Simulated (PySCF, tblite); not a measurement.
# C3H7F3O3S2, a complex of two parts: infrared bands, interaction energy, NMR shifts and electronic excitations, part 3 of 3

tblite 0.8.0 and PySCF 2.14.0. Atoms count from 0, parts from 1.

### 6 Interaction energy: B3LYP-D4/def2-SVP

The job: settings as JSON, then the geometry in Å.

```
{"job": {"kind": "inter", "xc": "B3LYP", "basis": "def2-SVP", "disp": "d4"}, "charge": 0, "multiplicity": 1, "parts": [{"atoms": "0-8", "charge": 0, "multiplicity": 1}, {"atoms": "9-17", "charge": 0, "multiplicity": 1}]}
O      1.955615    -0.257535    -0.124074
S      0.834550     0.687694    -0.622767
O      0.749711     0.639582    -2.047472
O      0.874466     1.953520     0.014259
C     -0.607281    -0.268034     0.052862
F     -1.747890     0.336054    -0.250147
F     -0.605558    -1.480218    -0.488448
F     -0.516245    -0.384182     1.367504
H      2.719727    -0.413799    -0.789291
C      3.023663    -0.988205    -3.526575
S      4.056011    -0.411328    -2.144122
C      3.929135     1.381978    -2.415890
H      2.978917    -2.070205    -3.461454
H      2.032338    -0.553777    -3.433580
H      3.492193    -0.691845    -4.460225
H      4.445463     1.868975    -1.595311
H      4.409426     1.630914    -3.357644
H      2.881087     1.667189    -2.426401
```

With the program's defaults for keys left out, this is: B3LYP-D4/def2-SVP interaction energy, counterpoise and uncorrected, gas phase.

Standard output:

```text
part 1, own basis, geometry of the cluster
coarse grid: 9848 points
cycle   1  E = -960.8311290536  dE =  2.371e+00  |g| = 1.630e+00  |ddm| = 3.702e+00
cycle   2  E = -959.2559587788  dE =  1.575e+00  |g| = 3.357e+00  |ddm| = 3.915e+00
cycle   3  E = -961.2957675669  dE = -2.040e+00  |g| = 3.614e-01  |ddm| = 2.937e+00
cycle   4  E = -961.3120998308  dE = -1.633e-02  |g| = 2.202e-01  |ddm| = 4.466e-01
cycle   5  E = -961.3205620614  dE = -8.462e-03  |g| = 3.938e-02  |ddm| = 1.768e-01
cycle   6  E = -961.3208530940  dE = -2.910e-04  |g| = 1.356e-02  |ddm| = 4.354e-02
cycle   7  E = -961.3208828853  dE = -2.979e-05  |g| = 5.361e-03  |ddm| = 1.430e-02
cycle   8  E = -961.3208882685  dE = -5.383e-06  |g| = 7.407e-04  |ddm| = 4.706e-03
final grid: 96768 points
cycle   9  E = -961.4465126162  dE = -2.556e-05  |g| = 4.346e-03  |ddm| = 1.507e-02
cycle  10  E = -961.4465078191  dE =  4.797e-06  |g| = 6.791e-03  |ddm| = 7.621e-03
cycle  11  E = -961.4465156652  dE = -7.846e-06  |g| = 8.636e-04  |ddm| = 5.109e-03
cycle  12  E = -961.4465157976  dE = -1.323e-07  |g| = 2.656e-04  |ddm| = 9.016e-04
cycle  13  E = -961.4465158095  dE = -1.189e-08  |g| = 7.740e-05  |ddm| = 2.521e-04
cycle  14  E = -961.4465158105  dE = -1.038e-09  |g| = 3.094e-05  |ddm| = 8.519e-05
cycle  15  E = -961.4465158107  dE = -1.703e-10  |g| = 7.974e-06  |ddm| = 2.961e-05
converged SCF energy = -961.4465158107

part 2, own basis, geometry of the cluster
coarse grid: 7520 points
cycle   1  E = -477.7715339887  dE =  1.379e-02  |g| = 2.501e-01  |ddm| = 2.820e+00
cycle   2  E = -477.7741277633  dE = -2.594e-03  |g| = 2.496e-01  |ddm| = 6.797e-01
cycle   3  E = -477.7907004216  dE = -1.657e-02  |g| = 3.540e-02  |ddm| = 2.751e-01
cycle   4  E = -477.7910271124  dE = -3.267e-04  |g| = 1.176e-02  |ddm| = 6.450e-02
cycle   5  E = -477.7910659112  dE = -3.880e-05  |g| = 2.256e-03  |ddm| = 1.932e-02
cycle   6  E = -477.7910672680  dE = -1.357e-06  |g| = 3.032e-04  |ddm| = 2.774e-03
final grid: 66400 points
cycle   7  E = -477.8429057625  dE = -1.587e-05  |g| = 4.373e-03  |ddm| = 1.400e-02
cycle   8  E = -477.8429028176  dE =  2.945e-06  |g| = 5.537e-03  |ddm| = 8.530e-03
cycle   9  E = -477.8429107914  dE = -7.974e-06  |g| = 3.683e-04  |ddm| = 4.811e-03
cycle  10  E = -477.8429108348  dE = -4.349e-08  |g| = 5.384e-05  |ddm| = 7.356e-04
cycle  11  E = -477.8429108355  dE = -6.947e-10  |g| = 1.764e-05  |ddm| = 8.901e-05
converged SCF energy = -477.8429108355

part 1, own basis, relaxed alone
coarse grid: 9848 points
cycle   1  E = -960.8369861291  dE =  2.381e+00  |g| = 1.631e+00  |ddm| = 3.732e+00
cycle   2  E = -959.2779876788  dE =  1.559e+00  |g| = 3.351e+00  |ddm| = 3.887e+00
cycle   3  E = -961.3073201595  dE = -2.029e+00  |g| = 3.093e-01  |ddm| = 2.887e+00
cycle   4  E = -961.3172833267  dE = -9.963e-03  |g| = 2.138e-01  |ddm| = 4.077e-01
cycle   5  E = -961.3252952683  dE = -8.012e-03  |g| = 3.779e-02  |ddm| = 1.751e-01
cycle   6  E = -961.3255723997  dE = -2.771e-04  |g| = 1.058e-02  |ddm| = 4.061e-02
cycle   7  E = -961.3255886476  dE = -1.625e-05  |g| = 5.134e-03  |ddm| = 1.171e-02
cycle   8  E = -961.3255935450  dE = -4.897e-06  |g| = 8.189e-04  |ddm| = 4.435e-03
final grid: 96768 points
cycle   9  E = -961.4533406404  dE = -2.698e-05  |g| = 5.079e-03  |ddm| = 1.593e-02
cycle  10  E = -961.4533346318  dE =  6.009e-06  |g| = 7.810e-03  |ddm| = 8.184e-03
cycle  11  E = -961.4533445939  dE = -9.962e-06  |g| = 8.956e-04  |ddm| = 5.577e-03
cycle  12  E = -961.4533447337  dE = -1.397e-07  |g| = 2.960e-04  |ddm| = 9.527e-04
cycle  13  E = -961.4533447483  dE = -1.465e-08  |g| = 7.991e-05  |ddm| = 2.706e-04
cycle  14  E = -961.4533447493  dE = -1.014e-09  |g| = 3.827e-05  |ddm| = 9.100e-05
cycle  15  E = -961.4533447496  dE = -2.644e-10  |g| = 6.925e-06  |ddm| = 3.289e-05
converged SCF energy = -961.4533447496

part 2, own basis, relaxed alone
coarse grid: 7520 points
cycle   1  E = -477.7721986896  dE =  2.103e-02  |g| = 2.513e-01  |ddm| = 2.823e+00
cycle   2  E = -477.7744115581  dE = -2.213e-03  |g| = 2.534e-01  |ddm| = 6.782e-01
cycle   3  E = -477.7914646154  dE = -1.705e-02  |g| = 3.562e-02  |ddm| = 2.759e-01
cycle   4  E = -477.7917967796  dE = -3.322e-04  |g| = 1.163e-02  |ddm| = 6.527e-02
cycle   5  E = -477.7918347366  dE = -3.796e-05  |g| = 2.258e-03  |ddm| = 1.934e-02
cycle   6  E = -477.7918360942  dE = -1.358e-06  |g| = 2.991e-04  |ddm| = 2.782e-03
final grid: 66400 points
cycle   7  E = -477.8432228163  dE = -1.648e-05  |g| = 4.383e-03  |ddm| = 1.548e-02
cycle   8  E = -477.8432197215  dE =  3.095e-06  |g| = 5.568e-03  |ddm| = 8.344e-03
cycle   9  E = -477.8432277921  dE = -8.071e-06  |g| = 3.456e-04  |ddm| = 4.863e-03
cycle  10  E = -477.8432278306  dE = -3.847e-08  |g| = 5.395e-05  |ddm| = 7.034e-04
cycle  11  E = -477.8432278313  dE = -7.284e-10  |g| = 1.446e-05  |ddm| = 8.997e-05
converged SCF energy = -477.8432278313

cluster
final grid: 163160 points
cycle   1  E = -1439.3126195535  dE = -3.795e-02  |g| = 9.610e-02  |ddm| = 1.059e+00
cycle   2  E = -1439.3135658354  dE = -9.463e-04  |g| = 8.243e-02  |ddm| = 2.962e-01
cycle   3  E = -1439.3155592193  dE = -1.993e-03  |g| = 1.726e-02  |ddm| = 1.346e-01
cycle   4  E = -1439.3156093366  dE = -5.012e-05  |g| = 8.062e-03  |ddm| = 2.041e-02
cycle   5  E = -1439.3156207090  dE = -1.137e-05  |g| = 2.766e-03  |ddm| = 9.196e-03
cycle   6  E = -1439.3156223869  dE = -1.678e-06  |g| = 5.374e-04  |ddm| = 2.783e-03
cycle   7  E = -1439.3156224434  dE = -5.649e-08  |g| = 2.573e-04  |ddm| = 6.862e-04
cycle   8  E = -1439.3156224559  dE = -1.253e-08  |g| = 5.063e-05  |ddm| = 2.452e-04
cycle   9  E = -1439.3156224564  dE = -5.080e-10  |g| = 1.508e-05  |ddm| = 6.282e-05
converged SCF energy = -1439.3156224564

part 1 in the basis of the cluster
final grid: 163160 points
cycle   1  E = -961.4525443347  dE = -6.025e-03  |g| = 1.752e-02  |ddm| = 5.404e-01
cycle   2  E = -961.4524952712  dE =  4.906e-05  |g| = 2.600e-02  |ddm| = 4.261e-02
cycle   3  E = -961.4526166036  dE = -1.213e-04  |g| = 5.828e-03  |ddm| = 2.456e-02
cycle   4  E = -961.4526225977  dE = -5.994e-06  |g| = 1.841e-03  |ddm| = 5.855e-03
cycle   5  E = -961.4526231306  dE = -5.329e-07  |g| = 7.380e-04  |ddm| = 1.881e-03
cycle   6  E = -961.4526232306  dE = -9.998e-08  |g| = 1.679e-04  |ddm| = 7.157e-04
cycle   7  E = -961.4526232353  dE = -4.743e-09  |g| = 4.059e-05  |ddm| = 1.548e-04
cycle   8  E = -961.4526232356  dE = -2.794e-10  |g| = 1.141e-05  |ddm| = 3.730e-05
converged SCF energy = -961.4526232356

part 2 in the basis of the cluster
final grid: 163160 points
cycle   1  E = -477.8456784765  dE = -2.765e-03  |g| = 9.027e-03  |ddm| = 3.295e-01
cycle   2  E = -477.8457047439  dE = -2.627e-05  |g| = 6.717e-03  |ddm| = 3.971e-02
cycle   3  E = -477.8457180816  dE = -1.334e-05  |g| = 1.483e-03  |ddm| = 1.284e-02
cycle   4  E = -477.8457186169  dE = -5.353e-07  |g| = 7.461e-04  |ddm| = 2.751e-03
cycle   5  E = -477.8457187678  dE = -1.510e-07  |g| = 6.141e-05  |ddm| = 7.667e-04
cycle   6  E = -477.8457187688  dE = -1.035e-09  |g| = 1.434e-05  |ddm| = 1.052e-04
cycle   7  E = -477.8457187689  dE = -5.934e-11  |g| = 4.657e-06  |ddm| = 3.096e-05
converged SCF energy = -477.8457187689

Interaction energy (kcal/mol)
  counterpoise      -16.215
  uncorrected       -21.806
  dispersion part    -5.371
  deformation         4.513
  binding           -11.702

Decomposition of the uncorrected value (kcal/mol)
  electrostatic     -21.319
  Pauli              30.581
  orbital           -25.696
  dispersion         -5.371

Charge of each part in the cluster: -0.080 0.080
```

Run time: 81 s. Hardware: 1 thread of Arm Neoverse V2, shared host; peak memory 0.62 GiB.

In short: -16.21 kcal/mol with counterpoise, basis-set superposition error 5.59.

### 7 Ultraviolet spectrum: B3LYP/def2-SVP in dimethylsulfoxide

Same as in step 6 but for these lines:

```diff
@@ -1,2 +1,2 @@
-{"job": {"kind": "inter", "xc": "B3LYP", "basis": "def2-SVP", "disp": "d4"}, "charge": 0, "multiplicity": 1, "parts": [{"atoms": "0-8", "charge": 0, "multiplicity": 1}, {"atoms": "9-17", "charge": 0, "multiplicity": 1}]}
+{"job": {"kind": "uv", "xc": "B3LYP", "basis": "def2-SVP", "nstates": 6, "ntriplets": 0, "tda": false, "solvent": "dimethylsulfoxide", "scf": {"guess": "atom"}, "grid": 3}, "charge": 0, "multiplicity": 1, "parts": [{"atoms": "0-8", "charge": 0, "multiplicity": 1}, {"atoms": "9-17", "charge": 0, "multiplicity": 1}]}
 O      1.955615    -0.257535    -0.124074
```

Method: TDDFT B3LYP/def2-SVP, vertical, IEF-PCM dimethylsulfoxide (non-equilibrium linear response), core orbitals frozen in the response.

Standard output:

```text
final grid: 233808 points
cycle   1  E = -1438.6808106879  dE =  3.318e+00  |g| = 1.831e+00  |ddm| = 4.819e+00
cycle   2  E = -1437.5187248363  dE =  1.162e+00  |g| = 3.069e+00  |ddm| = 3.799e+00
cycle   3  E = -1439.2958568659  dE = -1.777e+00  |g| = 3.660e-01  |ddm| = 2.670e+00
cycle   4  E = -1439.3206986465  dE = -2.484e-02  |g| = 1.497e-01  |ddm| = 4.165e-01
cycle   5  E = -1439.3247469647  dE = -4.048e-03  |g| = 5.057e-02  |ddm| = 1.504e-01
cycle   6  E = -1439.3252148075  dE = -4.678e-04  |g| = 1.371e-02  |ddm| = 5.039e-02
cycle   7  E = -1439.3252558366  dE = -4.103e-05  |g| = 1.910e-03  |ddm| = 1.287e-02
cycle   8  E = -1439.3252564909  dE = -6.543e-07  |g| = 6.528e-04  |ddm| = 1.894e-03
cycle   9  E = -1439.3252565516  dE = -6.068e-08  |g| = 3.505e-04  |ddm| = 7.750e-04
cycle  10  E = -1439.3252565738  dE = -2.219e-08  |g| = 7.188e-05  |ddm| = 3.173e-04
cycle  11  E = -1439.3252565748  dE = -1.028e-09  |g| = 1.800e-05  |ddm| = 8.116e-05
cycle  12  E = -1439.3252565749  dE = -5.639e-11  |g| = 7.779e-06  |ddm| = 2.083e-05
converged SCF energy = -1439.3252565749

Static polarisability (au): isotropic 95.402, principal 82.890 98.707 104.608

Singlet excitations
state   eV       nm        f      main configurations
  1   6.5517    189.2   0.00141   H->L 0.98
  2   7.5444    164.3   0.07952   H->L+1 0.64, H->L+2 0.26
  3   7.6523    162.0   0.12326   H->L+2 0.67, H->L+1 0.30
  4   7.8087    158.8   0.00994   H->L+3 0.90
  5   7.9744    155.5   0.00023   H->L+4 0.80, H->L+5 0.16
  6   8.3736    148.1   0.00184   H->L+5 0.82, H->L+4 0.17

== part 1 alone, relaxed ==
final grid: 127840 points
cycle   1  E = -960.9962673144  dE =  2.713e+00  |g| = 1.633e+00  |ddm| = 3.772e+00
cycle   2  E = -959.8631714191  dE =  1.133e+00  |g| = 2.963e+00  |ddm| = 3.445e+00
cycle   3  E = -961.4526122361  dE = -1.589e+00  |g| = 2.556e-01  |ddm| = 2.499e+00
cycle   4  E = -961.4621819986  dE = -9.570e-03  |g| = 1.407e-01  |ddm| = 3.110e-01
cycle   5  E = -961.4654373545  dE = -3.255e-03  |g| = 4.016e-02  |ddm| = 1.210e-01
cycle   6  E = -961.4657498905  dE = -3.125e-04  |g| = 4.862e-03  |ddm| = 3.590e-02
cycle   7  E = -961.4657538141  dE = -3.924e-06  |g| = 1.925e-03  |ddm| = 5.455e-03
cycle   8  E = -961.4657544686  dE = -6.545e-07  |g| = 5.462e-04  |ddm| = 1.745e-03
cycle   9  E = -961.4657545130  dE = -4.440e-08  |g| = 2.382e-04  |ddm| = 5.850e-04
cycle  10  E = -961.4657545233  dE = -1.027e-08  |g| = 7.282e-05  |ddm| = 2.259e-04
cycle  11  E = -961.4657545242  dE = -9.009e-10  |g| = 1.005e-05  |ddm| = 6.055e-05
converged SCF energy = -961.4657545242

Static polarisability (au): isotropic 41.102, principal 39.138 39.942 44.225

Singlet excitations
state   eV       nm        f      main configurations
  1   8.8795    139.6   0.00845   H->L 0.83, H-1->L 0.09
  2   9.0875    136.4   0.00396   H->L+1 0.62, H-1->L+1 0.26
  3   9.1194    136.0   0.02176   H-1->L 0.76
  4   9.5081    130.4   0.00193   H-2->L 0.84
  5   9.6492    128.5   0.04271   H-3->L 0.24, H->L+2 0.22, H-1->L+1 0.20
  6   9.7104    127.7   0.01027   H-2->L+1 0.38, H->L+2 0.35

== part 2 alone, relaxed ==
final grid: 105968 points
cycle   1  E = -477.6670205167  dE =  5.320e-01  |g| = 8.293e-01  |ddm| = 2.998e+00
cycle   2  E = -477.5864558868  dE =  8.056e-02  |g| = 9.582e-01  |ddm| = 1.608e+00
cycle   3  E = -477.8462613951  dE = -2.598e-01  |g| = 6.540e-02  |ddm| = 8.932e-01
cycle   4  E = -477.8474641843  dE = -1.203e-03  |g| = 1.322e-02  |ddm| = 1.234e-01
cycle   5  E = -477.8475118750  dE = -4.769e-05  |g| = 3.858e-03  |ddm| = 2.930e-02
cycle   6  E = -477.8475159109  dE = -4.036e-06  |g| = 2.878e-04  |ddm| = 4.502e-03
cycle   7  E = -477.8475159342  dE = -2.332e-08  |g| = 4.434e-05  |ddm| = 3.376e-04
cycle   8  E = -477.8475159348  dE = -5.678e-10  |g| = 4.367e-06  |ddm| = 5.530e-05
converged SCF energy = -477.8475159348

Static polarisability (au): isotropic 48.046, principal 37.660 46.997 59.481

Singlet excitations
state   eV       nm        f      main configurations
  1   5.9332    209.0   0.00000   H->L 0.99
  2   6.7188    184.5   0.00596   H->L+1 0.99
  3   7.5941    163.3   0.00228   H->L+2 0.98
  4   8.0644    153.7   0.00755   H->L+3 0.99
  5   8.2310    150.6   0.05841   H->L+4 0.99
  6   8.4566    146.6   0.00000   H->L+5 0.99
```

Run time: 1.8 min. Hardware: 1 thread of Arm Neoverse V2, shared host; peak memory 1.2 GiB.

Frontier orbitals and where they lie:

| orbital | eV | atoms |
| --- | --- | --- |
| HOMO−3 | -9.42 | O2 28 %, O3 18 %, C4 11 % |
| HOMO−2 | -8.96 | S10 51 %, C11 11 %, C9 11 % |
| HOMO−1 | -8.80 | O2 39 %, O3 33 %, O0 19 % |
| HOMO | -6.95 | S10 72 %, H8 6 %, O0 5 % |
| LUMO | 0.99 | S10 46 %, C11 16 %, C9 15 % |
| LUMO+1 | 1.35 | S1 28 %, C4 22 %, O0 11 % |
| LUMO+2 | 1.44 | S1 33 %, C4 25 %, O2 10 % |

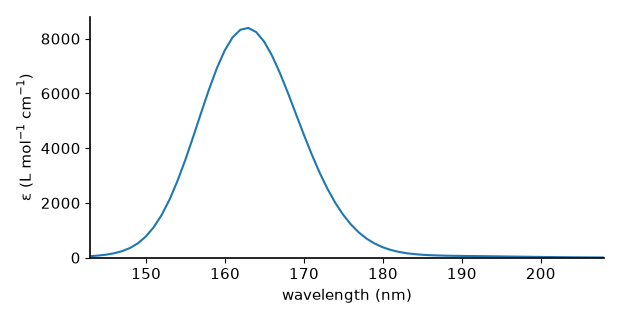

Absorption spectrum: each of the 6 states is a Gaussian band of 0.4 eV half-width at 1/e. Beyond the last state computed it falls off for lack of states.

Ground-state properties from the same run:

| property | computed |
| --- | --- |
| dipole moment (D) | 4.07 |
| polarisability (Å³) | 14.14 |
| HOMO–LUMO gap (eV) | 7.94 |
| −ε(HOMO) (eV) | 6.95 |

What binding changes (parts relaxed alone, same level, their own basis):

| part | S1 alone (eV) | f | α alone (Å³) |
| --- | --- | --- | --- |
| 1 | 8.88 | 0.008 | 6.09 |
| 2 | 5.93 | 0.000 | 7.12 |

### 8 Side by side

Energies in kcal/mol, with wall time:

| run | counterpoise | BSSE | electrostatic | Pauli | orbital | dispersion | time |
| --- | --- | --- | --- | --- | --- | --- | --- |
| PBE0-D3(BJ)/def2-SVP | -16.97 | 4.92 | -21.69 | 28.13 | -24.98 | -3.35 | 90 s |
| B3LYP-D4/def2-SVP | -16.21 | 5.59 | -21.32 | 30.58 | -25.70 | -5.37 | 81 s |

### 9 Results

The summary covers parts 1 to 3.

```
                                                   quantity                                          value
                                  binding energy (GFN2-xTB)                                -12.46 kcal/mol
                  strongest single infrared mode (GFN2-xTB)                                      2192 cm⁻¹
    interaction energy, counterpoise (PBE0-D3(BJ)/def2-SVP)                                -16.97 kcal/mol
                                        superposition error                                  4.92 kcal/mol
                          binding energy (with deformation)                                -12.32 kcal/mol
            ΔG of binding, 298 K, 1 atm (xTB thermal terms)                                  +0.1 kcal/mol
                     13C shifts against TMS (PBE0/pcSseg-1)                          129.1, 21.2, 20.8 ppm
                      1H shifts against TMS (PBE0/pcSseg-1)  14.42, 3.37, 2.97, 2.17, 2.00, 1.97, 1.82 ppm
                     17O shifts against H2O (PBE0/pcSseg-1)                        219.0, 210.1, 209.4 ppm
                     33S shifts against CS2 (PBE0/pcSseg-1)                                   295, -90 ppm
                   19F shifts against CFCl3 (PBE0/pcSseg-1)                        -88.9, -89.6, -93.9 ppm
                            largest proton shift on binding                                  H8, +9.10 ppm
                            lowest singlet (B3LYP/def2-SVP)                    6.55 eV (189 nm), f = 0.001
                   brightest single state of those computed                    state 3, 7.65 eV, f = 0.123
range of the interaction energy over the runs of this table                      -16.97 to -16.21 kcal/mol
```

**Reading.** In the structure that the search hands on, at its xTB geometry, the leading contact, judged by the atoms' radii, is H8···S10 (hydrogen bond, 1.90 Å). Further contacts there: H13···O2 (weak hydrogen bond, 2.23 Å), H17···O2 (weak hydrogen bond, 2.40 Å). At GFN2-xTB the lowest mode is imaginary (20i cm⁻¹), so the geometry is not a minimum there. The attractive terms split as orbital 50 %, electrostatic 43 %, dispersion 7 %, against 28.13 kcal/mol of Pauli repulsion. The terms sum to the uncorrected energy, so the orbital term holds the superposition error. The superposition error is 29 % of the corrected value, so this basis is small for the task. With harmonic xTB thermal terms the free energy of binding in the gas phase is about +0.1 kcal/mol; soft modes make that rough, and the xTB geometry has an imaginary mode. The geometry is that of tight binding, not a minimum at this level, so the binding values are rough. On binding (GIAO PBE0/pcSseg-1 NMR shielding, non-relativistic, gas phase), H8 moves most among the protons, 9.10 ppm downfield. The basis of B3LYP/def2-SVP has no diffuse functions, so Rydberg states are missing and the high states are unreliable. The interaction energy runs from -16.97 (PBE0-D3(BJ)/def2-SVP) to -16.21 kcal/mol (B3LYP-D4/def2-SVP).
